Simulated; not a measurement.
Single-point calculation, with input and output: LuPb₂ (part 1 of 2)

LuPb₂ (I4/mmm, 27 atoms in the cell), computed with DFT r2SCAN, scalar-relativistic, plane waves, PAW, no spin polarisation.

The structure was built on a prototype by a generator; it need not be a known phase. It belongs to a series of runs on one base structure; here: the perfect crystal in a cell of 27 atoms.

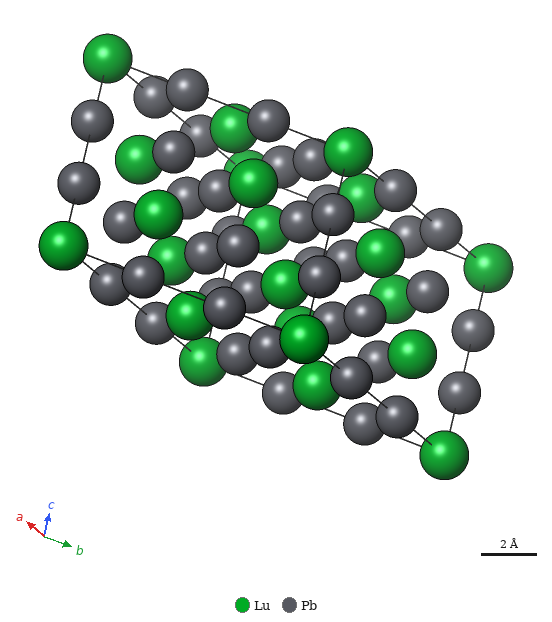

*The structure (spheres-only view of the cell of the calculation, seen at an oblique angle). An atom can appear more than once, as a periodic image.*

### Input file
```yaml
crystal:
  lattice:
    - [-5.8205337748, 5.8205337748, -5.577825426]
    - [5.8205337748, -5.8205337748, -5.577825426]
    - [-5.8205337748, -5.8205337748, 5.577825426]
  atoms:
    - { symbol: Lu, position: [0.3333333333, 0.0, 0.3333333333] }
    - { symbol: Lu, position: [0.6666666667, 0.6666666667, 0.3333333333] }
    - { symbol: Lu, position: [0.0, 0.0, 0.0] }
    - { symbol: Lu, position: [0.3333333333, 0.6666666667, 0.0] }
    - { symbol: Lu, position: [0.6666666667, 0.0, 0.6666666667] }
    - { symbol: Lu, position: [0.0, 0.3333333333, 0.3333333333] }
    - { symbol: Lu, position: [0.6666666667, 0.3333333333, 0.0] }
    - { symbol: Lu, position: [0.0, 0.6666666667, 0.6666666667] }
    - { symbol: Lu, position: [0.3333333333, 0.3333333333, 0.6666666667] }
    - { symbol: Pb, position: [0.9942536606, 0.6609203273, 0.3333333333] }
    - { symbol: Pb, position: [0.327586994, 0.327586994, 0.3333333333] }
    - { symbol: Pb, position: [0.6609203273, 0.6609203273, 0.0] }
    - { symbol: Pb, position: [0.9942536606, 0.327586994, 0.0] }
    - { symbol: Pb, position: [0.327586994, 0.6609203273, 0.6666666667] }
    - { symbol: Pb, position: [0.6609203273, 0.9942536606, 0.3333333333] }
    - { symbol: Pb, position: [0.327586994, 0.9942536606, 0.0] }
    - { symbol: Pb, position: [0.6609203273, 0.327586994, 0.6666666667] }
    - { symbol: Pb, position: [0.9942536606, 0.9942536606, 0.6666666667] }
    - { symbol: Pb, position: [0.3390796727, 0.0057463394, 0.6666666667] }
    - { symbol: Pb, position: [0.672413006, 0.672413006, 0.6666666667] }
    - { symbol: Pb, position: [0.0057463394, 0.0057463394, 0.3333333333] }
    - { symbol: Pb, position: [0.3390796727, 0.672413006, 0.3333333333] }
    - { symbol: Pb, position: [0.672413006, 0.0057463394, 1.0] }
    - { symbol: Pb, position: [0.0057463394, 0.3390796727, 0.6666666667] }
    - { symbol: Pb, position: [0.672413006, 0.3390796727, 0.3333333333] }
    - { symbol: Pb, position: [0.0057463394, 0.672413006, 1.0] }
    - { symbol: Pb, position: [0.3390796727, 0.3390796727, 1.0] }
basis:
  ecutwfc: 500
  xc_grid: 3
kpoints:
  mp_grid: { grid: [3, 3, 3], shift: [0.0, 0.0, 0.0] }
hamiltonian:
  xc: r2scan
scf:
  occupations: { method: gaussian, width: 0.05 }
output:
  forces: true
  stress: true
  eigenvalues: true
  write_density: true
  write_potential: true
  elf: true
  volumetric_format: npy
```

Hardware: 8 threads of Intel Xeon (Granite Rapids), 32 GiB of memory available, shared host.

Launch command:
```bash
dft run input.yaml --threads 8 --pin off --max-ram 14336MiB --backend cpu --events-out ev --progress --plain --runs-dir out
```

### The program's output
```
Engine: dft, x86_64-unknown-linux-gnu
Pseudopotentials: kind: paw
Pseudopotential: Lu, paw, valence charge 25, recommended cutoff 500 eV (meta_gga), Lu.paw
Pseudopotential: Pb, paw, valence charge 14, recommended cutoff 500 eV (meta_gga), Pb.paw
Functional definition: r2SCAN
  parameter k0 = 0.174
  parameter k1 = 0.065
  parameter a1 = 4.9479
  exchange = r2scan_x(k0 = k0, k1 = k1, a1 = a1)
  correlation = r2scan_c
Crystal: 27 atoms, lattice volume = 755.876 Å³
Basis set: ecut = 500 eV, 19193 PW (Γ), exchange–correlation on 225×225×225 points (27 copies of the dense FFT grid, shifted against one another)
Bands: 287, of which v1, the nominal top of the filled ones, is band 239 counted from 1 (238 counted from 0)
Symmetry: 144 space group operations
Space group: I4/mmm (ITA 139), of the structure as read, at distance tolerance 9.1e-5 Å
k-points: 6 of 27
Non-local potential: Lu, projectors of the file, l = 0: 3, l = 1: 2, l = 2: 2, l = 3: 3
Non-local potential: Pb, projectors of the file, l = 0: 2, l = 1: 2, l = 2: 2, l = 3: 2
PAW form: soft (Blöchl's): semilocal exchange-correlation on the pseudo side does not see the compensation charge
PAW frozen core: Lu, regenerated for the run's functional (the file was generated under x = pbe(κ = 0.804, μ = 0.2195149727645171), c = pbe(β = 0.06672455060314922))
PAW frozen core: Pb, regenerated for the run's functional (the file was generated under x = pbe(κ = 0.804, μ = 0.2195149727645171), c = pbe(β = 0.06672455060314922))
PAW one-centre angular grid: Lu, 974 points (default); XC on 160 Gauss nodes
PAW one-centre angular grid: Pb, 590 points (default); XC on 160 Gauss nodes
Initial density: superposition of atomic densities (neutral atoms: chi_scale 0, normalization atom), corrected by the library's trained network
Initial wavefunctions: pseudopotential atomic-orbital guess
Functional: x = r2scan, c = r2scan; τ floored in thin density (d = 2e-4 eV/Å³)
SCF iter   1: F=—  HF=-347274.159701 eV  |F-HF|=—  |Δ(HF+E_count)|=         —  Δρ=8.48e-3  dr2=4.66e-1  dr2_τ=1.35e-1  ethr=1.77e-3  ⟨swp⟩=6.0  Hψ=6856  notcnv=0  defer=85
preconditioner: auto → Kerker (q_TF=auto, 2.527 Å⁻¹)  [metal: Δε(μ)=0.048 eV  Ē_g=15.477 eV  σ=0.050 eV  W_gap=0.44  n_scr=200 (ndim 8)  ℏωp=28.9 eV  f_vac=0.000  D(μ)=18.06/eV (n_scr^D=134)]
SCF iter   2: F=—  HF=-347274.241497 eV  |F-HF|=—  |Δ(HF+E_count)|=   8.18e-2  Δρ=5.37e-3  dr2=2.80e-1  dr2_τ=2.65e-2  ethr=9.77e-5  ⟨swp⟩=3.0  Hψ=3520  notcnv=0  defer=235
SCF iter   3: F=—  HF=-347274.155617 eV  |F-HF|=—  |Δ(HF+E_count)|=   8.59e-2  Δρ=3.32e-3  dr2=1.20e-1  dr2_τ=3.25e-3  ethr=5.87e-5  ⟨swp⟩=2.0  Hψ=2930  notcnv=0  defer=235
preconditioner: auto → Resta (q_TF=auto, 2.527 Å⁻¹)  ε∞=4.6  [insulator: Δε(μ)=0.054 eV  Ē_g=15.169 eV  σ=0.050 eV  W_gap=0.50  n_scr=200 (ndim 8)  ℏωp=28.9 eV  f_vac=0.000  D(μ)=19.09/eV (n_scr^D=134)  ε∞_Penn≈4.6]
SCF iter   4: F=—  HF=-347274.143577 eV  |F-HF|=—  |Δ(HF+E_count)|=   1.20e-2  Δρ=6.50e-4  dr2=4.95e-3  dr2_τ=3.79e-4  ethr=2.51e-5  ⟨swp⟩=2.7  Hψ=3177  notcnv=0  defer=232
SCF iter   5: F=—  HF=-347274.145250 eV  |F-HF|=—  |Δ(HF+E_count)|=   1.67e-3  Δρ=2.18e-4  dr2=4.31e-4  dr2_τ=2.01e-5  ethr=1.04e-6  ⟨swp⟩=2.0  Hψ=2800  notcnv=0  defer=232
SCF iter   6: F=—  HF=-347274.145443 eV  |F-HF|=—  |Δ(HF+E_count)|=   1.93e-4  Δρ=4.45e-5  dr2=1.85e-5  dr2_τ=2.58e-6  ethr=9.04e-8  ⟨swp⟩=2.0  Hψ=2927  notcnv=0  defer=232
SCF iter   7: F=—  HF=-347274.145967 eV  |F-HF|=—  |Δ(HF+E_count)|=   5.24e-4  Δρ=1.48e-5  dr2=1.64e-6  dr2_τ=2.16e-7  ethr=3.87e-9  ⟨swp⟩=2.0  Hψ=2924  notcnv=0  defer=232
SCF iter   8: F=—  HF=-347274.145967 eV  |F-HF|=—  |Δ(HF+E_count)|=   4.47e-7  Δρ=4.67e-6  dr2=3.18e-7  dr2_τ=2.43e-8  ethr=3.44e-10  ⟨swp⟩=2.0  Hψ=2927  notcnv=0  defer=232
SCF iter   9: F=-347274.145967 eV  HF=-347274.145967 eV  |F-HF|=3.20e-9  |Δ(HF+E_count)|=   6.01e-8  Δρ=8.16e-7  dr2=6.09e-9  dr2_τ=4.62e-10  ethr=2.10e-11  ⟨swp⟩=17.0  Hψ=15885  notcnv=0
SCF 1 converged in 9 iterations: F = -347274.145967 eV  dr2 = 6.09e-9
  greatest PAW one-centre occupation: 0.996 electrons in one spin orbital (limit 2), on the Lu atom at site 8 (counted from 0), in its partial waves of l = 0
```

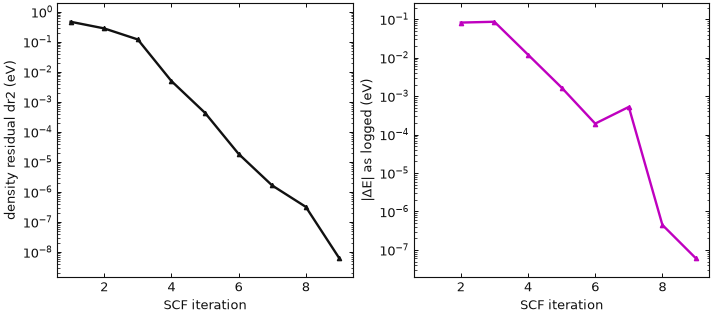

*Convergence of the self-consistent field: density residual dr2 and size of the energy change against the SCF iteration.*

The residual falls at every step.

```
SCF converged after 9 iterations
Free energy (F): -347274.145967 eV
Harris-Foulkes:  -347274.145967 eV  (|F-HF|=3.20e-9)
Internal energy: -347274.121477 eV  (E = F + TS)
E sigma→0 (E₀):  -347274.133722 eV
Entropy (-TS):   -0.024490 eV (-0.907 meV/atom)
Fermi energy:    12.745504 eV
--- Per-component energies (eV) ---
  E_band       = -788.250334
  E_kinetic    = 8980.359926
  E_local      = -82492.246912  (includes V_loc(G=0)·N_el)
  E_nonlocal   = 11440.816921
  E_hartree    = 34580.699284
  E_xc         = -5661.403355
  E_vxc        = -5226.317995  (∫ρ·V_xc dr)
  E_paw        = -254303.864253  (= ΣΔE_a)
  E_vpaw       = -2989.612098  (= ΣTr[D̂ρ^β])
  E_aug_tail   = 0.000466  (compensation charges beyond the density's cutoff)
  E_vtau       = 337.362039  (kinetic-family band-sum trace: ∫τ·v_τ [+ j·A + Jᵃ·Aᵃ] dr)
  E_ewald      = -59841.960305
  E_core_change = 23.476751  (= ΣΔE_core)
  E_smearing   = -0.024490  (= −TS)
  E_closure    = -0.000000  (closes the sum)
  Σ components = -347274.145967   (vs F -347274.145967, Δ=0.00e0)
--- Forces (eV/Å), atoms counted from 1 ---
  atom   1  Lu    -0.00000000     0.00000000     0.00000000
  atom   2  Lu    -0.00000000    -0.00000000    -0.00000000
  atom   3  Lu    -0.00000000     0.00000000    -0.00000000
  atom   4  Lu    -0.00000000     0.00000000    -0.00000000
  atom   5  Lu    -0.00000000    -0.00000000    -0.00000000
  atom   6  Lu    -0.00000000     0.00000000    -0.00000000
  atom   7  Lu    -0.00000000     0.00000000    -0.00000000
  atom   8  Lu    -0.00000000     0.00000000    -0.00000000
  atom   9  Lu    -0.00000000     0.00000000    -0.00000000
  atom  10  Pb     0.00000000    -0.00000000    -0.05972954
  atom  11  Pb     0.00000000    -0.00000000    -0.05972954
  atom  12  Pb     0.00000000    -0.00000000    -0.05972954
  atom  13  Pb     0.00000000    -0.00000000    -0.05972954
  atom  14  Pb     0.00000000    -0.00000000    -0.05972954
  atom  15  Pb    -0.00000000     0.00000000    -0.05972954
  atom  16  Pb     0.00000000    -0.00000000    -0.05972954
  atom  17  Pb     0.00000000     0.00000000    -0.05972954
  atom  18  Pb     0.00000000     0.00000000    -0.05972954
  atom  19  Pb    -0.00000000    -0.00000000     0.05972954
  atom  20  Pb    -0.00000000     0.00000000     0.05972954
  atom  21  Pb     0.00000000    -0.00000000     0.05972954
  atom  22  Pb    -0.00000000     0.00000000     0.05972954
  atom  23  Pb     0.00000000    -0.00000000     0.05972954
  atom  24  Pb     0.00000000    -0.00000000     0.05972954
  atom  25  Pb     0.00000000     0.00000000     0.05972954
  atom  26  Pb     0.00000000    -0.00000000     0.05972954
  atom  27  Pb     0.00000000     0.00000000     0.05972954
  max |Σ_I F_I| component: 4.58e-16 eV/Å
--- Stress (GPa, compression-positive) ---
       -0.087200       0.000000      -0.000000
        0.000000      -0.087200       0.000000
        0.000000      -0.000000      -0.228242
  P = ⅓ Tr σ = -0.1342 GPa (-1.342 kbar)
--- Band table (eV; the first three rows and the last of 6) ---
  k-point 0: bands = ["-45.8160", "-45.8145", "-45.8145", "-45.8145", "-45.8145", "-45.8130", "-45.8130", "-45.8130", "-45.8130", "-15.8806", ... 77 levels left out ..., "-4.5047", "-4.5047", "-4.5047", "-4.5047", "-4.5040", "-4.5040", "-4.5040", "-4.5040", "-4.4992", "-4.4992", "-4.4992", "-4.4992", "-4.4700", "-4.4700", "-4.4680", "-4.4680", "-4.4680", "-4.4680", "-4.4395", "-4.4390", "-4.4390", "-4.4390", "-4.4390", "-4.4349", "-4.4349", "-4.4349", "-4.4349", "-4.4283", "-4.4283",
      "-4.4283", "-4.4283", "-4.4132", "-4.4132", "-4.4132", "-4.4132", "-4.4084", "-4.4084", "-4.4084", "-4.4084", "1.1542", "3.0257", "3.0257", "3.0257", "3.0257", "3.3131", "3.3131", "3.3131", "3.3131", "4.0387", "4.0387", "4.0387", "4.0387", "5.4698", "5.4698", "5.4698", "5.4698", "5.5210", "7.0504", "7.0504", "7.0504", "7.0504", "7.0520", "7.0520", "7.0520", "7.0520", "7.0560", "7.0560", "7.0560", "7.0560",
      "7.0582", "7.0582", "7.0582", "7.0582", "7.0603", "7.0607", "7.0607", "7.0607", "7.0607", "7.0626", "7.0626", "7.0628", "7.0628", "7.0628", "7.0628", "7.0667", "7.0667", "7.0667", "7.0667", "7.0676", "7.0676", "7.0676", "7.0676", "7.0684", "7.0684", "7.0684", "7.0684", "7.0699", "7.0718", "7.0718", "7.0718", "7.0718", "7.0737", "7.0737", "7.0737", "7.0737", "7.0775", "7.0775", "7.0775", "7.0775",
      "7.0787", "7.0787", "7.0892", "7.0892", "7.0892", "7.0892", "7.0958", "7.1086", "7.1086", "7.1086", "7.1086", "8.2854", "8.2854", "8.2854", "8.2854", "8.6636", "9.5714", "9.5714", "9.5714", "9.5714", "9.9511", "9.9511", "9.9511", "9.9511", "11.4680", "11.4680", "11.4680", "11.4680", "11.5508", "11.5508", "11.5508", "11.5508", "11.6412", "11.6412", "11.6412", "11.6412", "12.1022", "12.1022", "12.1022", "12.1022",
      "12.8542", "12.8542", "12.9099", "13.0637", "13.0637", "13.0637", "13.0637", "13.3443", "13.3443", "13.3443", "13.3443", "14.5352", "14.5352", "14.5352", "14.5352", "15.1154", "15.1934", "15.1934", "15.1934", "15.1934", "15.4747", "15.4747", "15.4747", "15.4747", "15.7858", "15.7858", "15.7858", "15.7858", "15.9972", "16.1211", "16.1211", "16.1211", "16.1211", "16.2579", "16.2579", "16.5074", "16.5074", "16.5074", "16.5074", "16.5471",
      "16.8840", "16.8840", "16.8840", "16.8840", "17.3746", "17.3746", "17.3746", "17.3746", "17.4447", "17.4447", "17.4447"]
```

The r2SCAN single point behind this (27 atoms in its input) needed 16 s of wall time on 8 threads of Intel Xeon 6975P-C (Granite Rapids). The machine was shared, so the time is rough. The program was a development build.
